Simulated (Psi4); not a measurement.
**[C3H3]− (SMILES [C-]#CC): PBE50/ANO0 (density fitting, IEF-PCM dichloromethane)**

What is the energy change on altering one bond length of [C3H3]− at PBE50/ANO0 (density fitting, IEF-PCM dichloromethane)? 

Program for the calculation: Psi4 1.11.

2 further runs of the same task are left out: 1 that didn't finish, 1 set aside as unsound or not needed.

### Step 1. The molecule

The species is [C3H3]− (6 atoms), meant as a singlet with charge -1. SMILES: `[C-]#CC`. The shape is that of a GFN2-xTB optimisation.

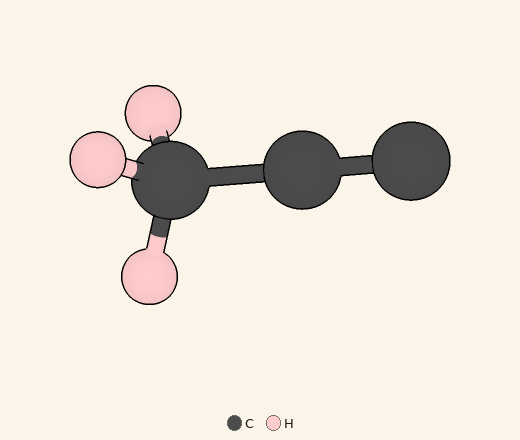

The structure, seen from a chosen angle (carbon dark grey, hydrogen pink).

### Step 2. A single-point energy at PBE50/ANO0 (density fitting, IEF-PCM dichloromethane)

Contents of calc.in:

```
memory 1600 MB

molecule {
  -1 1
  C      0.201240    -1.998200     0.964310
  C      0.087170    -0.896470     0.432920
  C     -0.044280     0.441560    -0.213210
  H     -0.895410     0.483420    -0.921810
  H      0.860510     0.720060    -0.789080
  H     -0.209240     1.249630     0.526870
  symmetry c1
  no_reorient
  no_com
}

set {
  basis     ANO0
  reference rks
  pcm       true
}

pcm = {
  Units = Angstrom
  Medium {
    SolverType = IEFPCM
    Solvent = Methylenechloride
  }
  Cavity {
    Type = GePol
    RadiiSet = UFF
    Scaling = False
    Area = 0.5
    Mode = Implicit
  }
}

energy_value, wavefunction = energy('pbe50', return_wfn=True)
```

Launch:

```console
psi4 -i calc.in -o calc.out -n 1
```

calc.out:

```text
[...]
  Running in c1 symmetry.
[...]
  Nuclear repulsion =   52.046540733745957
[...]
  Multiplicity = 1
[...]
  Nalpha       = 11
  Nbeta        = 11
[...]
    Number of basis functions: 57
[...]
   @DF-RKS iter   1:  -115.80644469756059   -7.79301e-01   1.01148e-02 DIIS/ADIIS
[...]
   @DF-RKS iter   8:  -116.02663746548285   -4.17508e-09   1.49026e-07 DIIS
[...]
    Orbital Energies [Eh]
    ---------------------
    Doubly Occupied:
       1A    -10.550373     2A    -10.475862     3A    -10.457259
       4A     -0.826583     5A     -0.724410     6A     -0.488500
       7A     -0.453774     8A     -0.453719     9A     -0.261016
      10A     -0.241851    11A     -0.241838
[...]
  @DF-RKS Final Energy:  -116.02663746548285
   => Energetics <=
    Nuclear Repulsion Energy =             52.0465407337459567
    One-Electron Energy =                -263.1256435895610366
    Two-Electron Energy =                 104.1939110421278087
    DFT Exchange-Correlation Energy =      -9.0274505644299463
    Empirical Dispersion Energy =           0.0000000000000000
    VV10 Nonlocal Energy =                  0.0000000000000000
    PCM Polarization Energy =              -0.1139950873656401
    Total Energy =                       -116.0266374654828496
[...]
 Multipole Moments:
 ------------------------------------------------------------------------------------
     Multipole            Electronic (a.u.)      Nuclear  (a.u.)        Total (a.u.)
 ------------------------------------------------------------------------------------
 L = 1.  Multiply by 2.5417464519 to convert [e a0] to [Debye]
 Dipole X            :         -2.7230861            2.3066753           -0.4164108
 Dipole Y            :         27.3367289          -23.1785303            4.1581987
 Dipole Z            :        -13.1941159           11.1873676           -2.0067483
 Magnitude           :                                                    4.6358443
[...]
```

Wall time 14 s (1 thread of Intel Xeon Platinum 8375C at 2.90GHz (Ice Lake), shared host); peak memory 0.52 GiB.

### Step 3. The distorted shape

Contents of c3h3.dat:

```
memory 1600 mb

molecule {
  -1 1
  C      0.189829    -1.887987     0.911152
  C      0.087170    -0.896470     0.432920
  C     -0.044280     0.441560    -0.213210
  H     -0.895410     0.483420    -0.921810
  H      0.860510     0.720060    -0.789080
  H     -0.209240     1.249630     0.526870
  units angstrom
  symmetry c1
  no_reorient
  no_com
}

set basis ANO0
set reference rks
set pcm true

pcm = {
  Units = Angstrom
  Medium {
    SolverType = IEFPCM
    Solvent = Methylenechloride
  }
  Cavity {
    Type = GePol
    RadiiSet = UFF
    Scaling = False
    Area = 0.5
    Mode = Implicit
  }
}

energy('pbe50')
```

Launch:

```console
psi4 -i c3h3.dat -o c3h3.out -n 1
```

c3h3.out:

```text
[...]
  Running in c1 symmetry.
[...]
  Nuclear repulsion =   54.207152233480969
[...]
  Multiplicity = 1
[...]
  Nalpha       = 11
  Nbeta        = 11
[...]
    Number of basis functions: 57
[...]
   @DF-RKS iter   1:  -115.71301551370037   -5.63328e-01   1.13926e-02 DIIS/ADIIS
[...]
   @DF-RKS iter   7:  -115.98838102097370   -5.98608e-07   5.82588e-07 DIIS
[...]
    Orbital Energies [Eh]
    ---------------------
    Doubly Occupied:
       1A    -10.546236     2A    -10.442446     3A    -10.416640
       4A     -0.829549     5A     -0.742107     6A     -0.480116
       7A     -0.451943     8A     -0.451889     9A     -0.259434
      10A     -0.259421    11A     -0.244196
[...]
  @DF-RKS Final Energy:  -115.98838102097370
   => Energetics <=
    Nuclear Repulsion Energy =             54.2071522334809686
    One-Electron Energy =                -267.4539535278150879
    Two-Electron Energy =                 106.4664458093334787
    DFT Exchange-Correlation Energy =      -9.0927552285356761
    Empirical Dispersion Energy =           0.0000000000000000
    VV10 Nonlocal Energy =                  0.0000000000000000
    PCM Polarization Energy =              -0.1152703074373907
    Total Energy =                       -115.9883810209737049
[...]
 Multipole Moments:
 ------------------------------------------------------------------------------------
     Multipole            Electronic (a.u.)      Nuclear  (a.u.)        Total (a.u.)
 ------------------------------------------------------------------------------------
 L = 1.  Multiply by 2.5417464519 to convert [e a0] to [Debye]
 Dipole X            :         -2.5843358            2.1772933           -0.4070425
 Dipole Y            :         25.9911401          -21.9288960            4.0622441
 Dipole Z            :        -12.5450321           10.5846433           -1.9603888
 Magnitude           :                                                    4.5288668
[...]
```

Run time: 13 s. Hardware: 1 thread of Intel Xeon Platinum 8375C at 2.90GHz (Ice Lake), shared host; peak memory 0.52 GiB.

### Step 4. Outcome

Level: PBE50/ANO0 (density fitting, IEF-PCM dichloromethane).

```
                                                              quantity          value
                                             first shape: total energy  -116.02664 Eh
                                              first shape: HOMO energy       -6.58 eV
                                              first shape: LUMO energy        4.81 eV
    first shape: HOMO–LUMO gap (to an unbound level, set by the basis)       11.39 eV
                               first shape: solvent term in the energy  -299.3 kJ/mol
                                         distorted shape: total energy  -115.98838 Eh
                                          distorted shape: HOMO energy       -6.64 eV
                                          distorted shape: LUMO energy        5.74 eV
distorted shape: HOMO–LUMO gap (to an unbound level, set by the basis)       12.39 eV
                           distorted shape: solvent term in the energy  -302.6 kJ/mol
     energy change with the C1–C2 bond shortened from 1.228 to 1.106 Å       1.041 eV
```

In words: With the C1–C2 bond shortened from 1.228 to 1.106 Å the energy rises by 1.04 eV (24 kcal/mol). The first shape isn't relaxed at this level, so the change isn't measured from a minimum.
